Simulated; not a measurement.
System: HgPbBr6.

The calculation's input:

```
crystal:
  lattice:
    - [3.66262659, 2.11461845, 6.2411133]
    - [-3.66262659, 2.11461845, 6.2411133]
    - [0.0, -4.2292369, 6.2411133]
  atoms:
    - { symbol: Hg, position: [0.5, 0.5, 0.5] }
    - { symbol: Pb, position: [0.0, 0.0, 0.0] }
    - { symbol: Br, position: [0.67161765, 0.84245558, 0.24224433] }
    - { symbol: Br, position: [0.84245558, 0.24224433, 0.67161765] }
    - { symbol: Br, position: [0.75775567, 0.32838235, 0.15754442] }
    - { symbol: Br, position: [0.15754442, 0.75775567, 0.32838235] }
    - { symbol: Br, position: [0.32838235, 0.15754442, 0.75775567] }
    - { symbol: Br, position: [0.24224433, 0.67161765, 0.84245558] }
kpoints:
  mp_grid: { grid: [4, 4, 4] }
hamiltonian:
  xc: pbesol
scf:
  occupations: { method: fermi_dirac, width: 0.03 }
relax:
  f_tol: 0.01
  cell: {}
  max_steps: 120
output:
  write_density: true
  write_potential: true
  elf: true
  volumetric_format: npy
```

Command:

```sh
dft run input.yaml --threads 4 --pin off --max-ram 4608MiB --backend cpu --events-out ev --progress --plain --runs-dir out
```

Below, planes, directions and counts refer to the conventional cell (a = 6.75 Å, b = 6.75 Å, c = 18.71 Å, α = 90.00°, β = 90.00°, γ = 120.00°).

The fields are those of the run's last geometry, not of the input's.

Space group R-3; a cell that goes back to a database of computed crystals (as listed there, or changed since), not necessarily the ambient phase; started from the MgTiF6-148 prototype, which need not be the ambient phase.

Method: DFT, PBEsol, plane waves, PAW.

> What will maps of the valence pseudo-density and electron localisation function show?

Pb–Br (2.75 Å): ρ at the midpoint is about 0.36 e/Å³; the ELF is about 0.40 at the midpoint and 0.25 at its lowest between the atoms.
Hg–Br (2.78 Å): ρ is about 0.31 e/Å³ halfway; the ELF is about 0.25 at the midpoint.

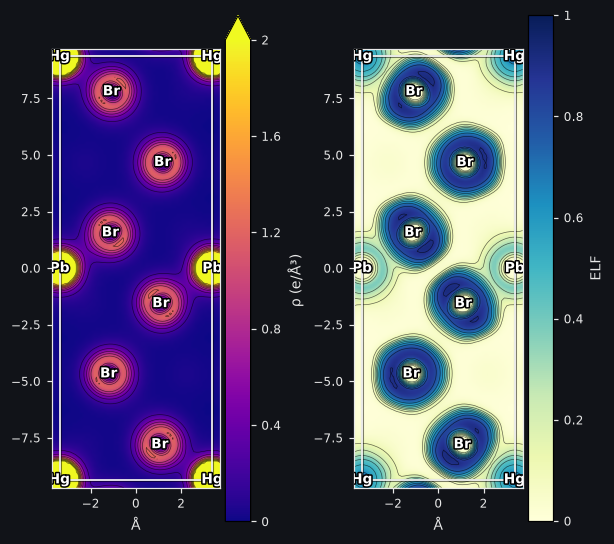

Computed valence pseudo-density and electron localisation function on the (100) plane of the conventional cell, in this order. 

Core electrons are frozen (PAW), and the valence fields are smoothed inside the atomic spheres.

The PBEsol relaxation behind this (8 atoms in its input) took 43 s of wall time on 4 threads of Arm Neoverse V1, with a peak memory of 0.82 GiB. The host was shared, so the time is rough. The program was a development build.
